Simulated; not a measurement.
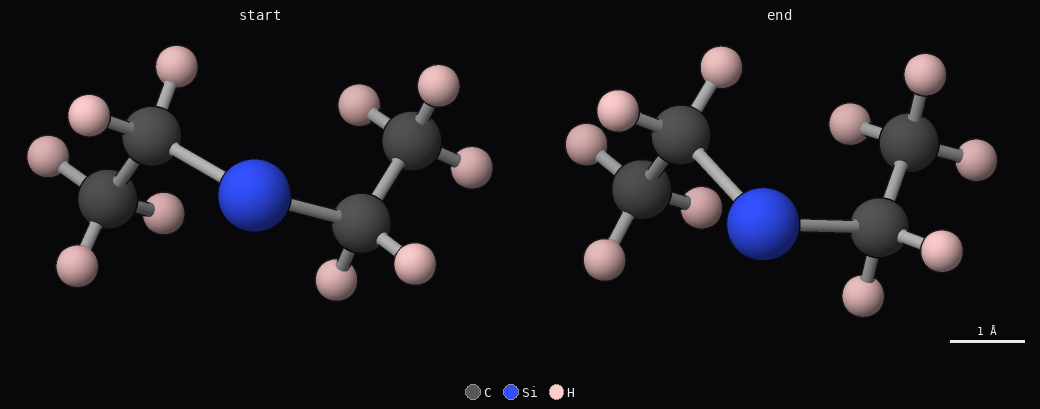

The structure of C₄H₁₀Si (coarse preliminary run) before (left) and after (right) a relaxation, at one scale.

Style: ball-and-stick. Shown at a tilt.

The start comes from a force field.

Method: RKS PBE-D4/def2-SVP. (force threshold 0.03 eV/Å; at most 200 steps)

### What changed between the two?

The atom that moves furthest after the best rigid fit is an H atom (0.51 Å). Largest moves by element: H 0.51 Å, Si 0.45 Å, C 0.33 Å. Near-neighbour distances that change, for instance: C–Si 1.794 → 1.929 Å, C–Si 1.867 → 1.934 Å, C–H 1.048 → 1.112 Å, C–C 1.482 → 1.545 Å. Among the angles between lasting bonds that change: C–Si–C 114.6° → 100.6°, Si–C–H 106.3° → 99.6°, C–C–Si 114.4° → 108.9°. Among other motions, groups turn about C–Si by about 30°. After 11 accepted moves (13 points after the start) the energy has fallen by 17.9 kcal/mol. Largest force component: 3.2 eV/Å at the start, 0.012 eV/Å at the end. The line search rejected the trial steps at points 4, 7 of the run, counted from 0.

The run behind this (15 atoms in its input) took 20 s on 4 threads (processor not recorded). The program was a development build.
